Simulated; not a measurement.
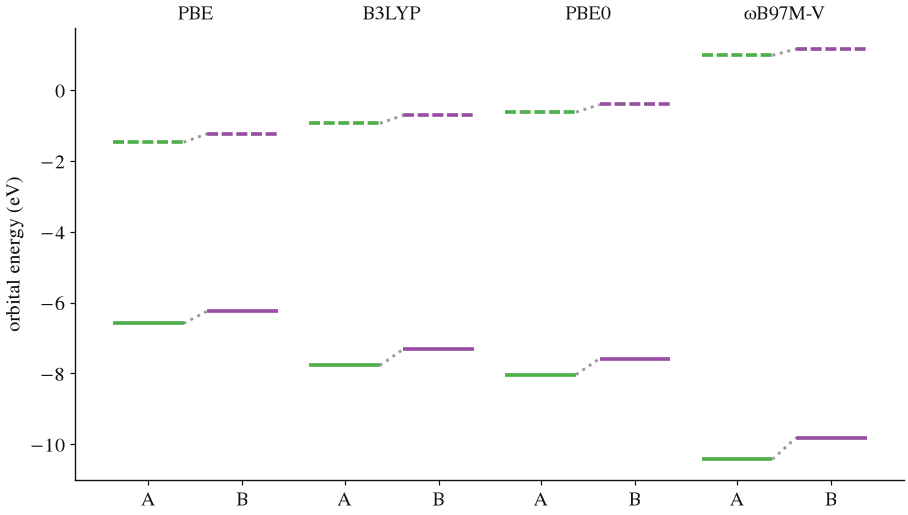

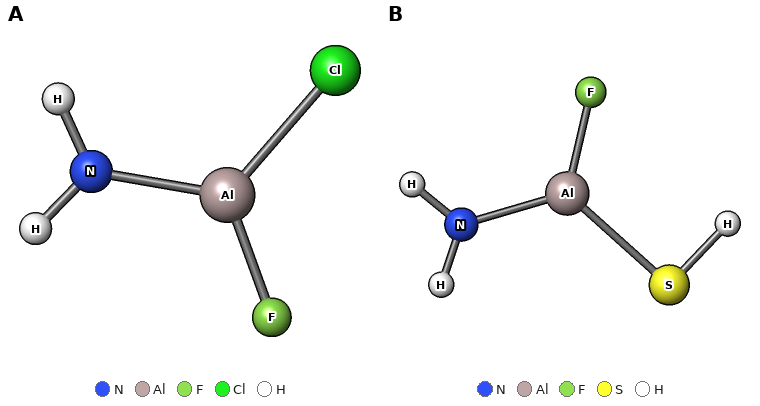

One change: A, AlNH₂ClF (SMILES [NH2][Al]([F])[Cl]), becomes B, AlNH₃SF (SMILES [NH2][Al]([F])[SH]). Cl on Al is replaced by SH. HOMO (solid) and LUMO (dashed) computed in def2-TZVPP at PBE0-D4/def2-TZVP geometries, both minima by their frequencies, gas phase. Empty levels above zero depend strongly on the basis.

### What does the change do to HOMO and LUMO?

PBE: the HOMO rises by 0.34 eV, the LUMO rises by 0.24 eV, and the separation goes from 5.11 to 5.01 eV. B3LYP: the HOMO rises by 0.46 eV, the LUMO rises by 0.23 eV, and the separation goes from 6.84 to 6.61 eV. PBE0: the HOMO rises by 0.45 eV, the LUMO rises by 0.22 eV, and the separation goes from 7.41 to 7.17 eV. ωB97M-V: the HOMO rises by 0.61 eV, the LUMO rises by 0.18 eV, and the separation goes from 11.41 to 10.98 eV.

### Do the functionals agree on the effect?

They agree on the direction for both levels; the HOMO shift lies between 0.34 and 0.61 eV and the LUMO shift between 0.18 and 0.24 eV, while the separations themselves differ by up to 6.3 eV between functionals.
